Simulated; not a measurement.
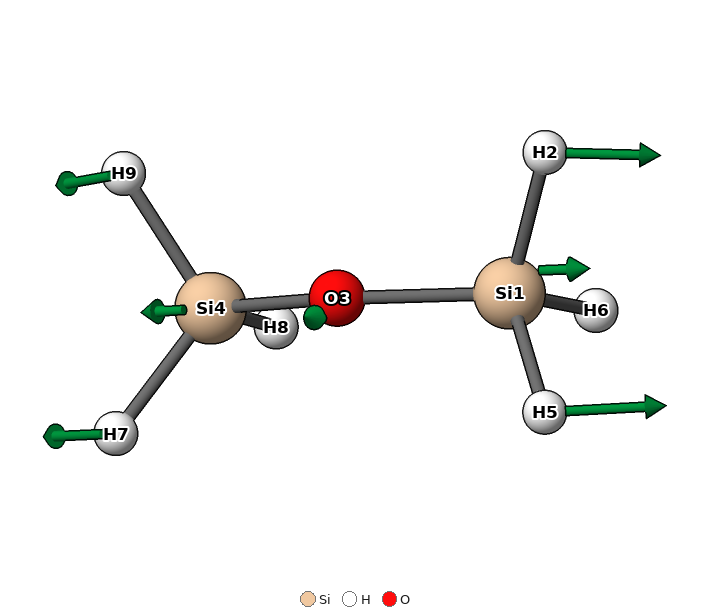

The arrows show one normal mode. Harmonic vibrations computed with RKS PBE0-D4/def2-TZVP at a stationary point of the same level.

Question: At what wavenumber does it lie?

Answer: 599 cm⁻¹; it is mode 4 of 21 counted from the lowest.

Run time: the PBE0-D4/def2-TZVP vibrational analysis behind this (9 atoms in its input) needed 26 s (wall time) on 8 threads of AMD EPYC 7B13. The host was shared, so the time is rough. The program was a development build.
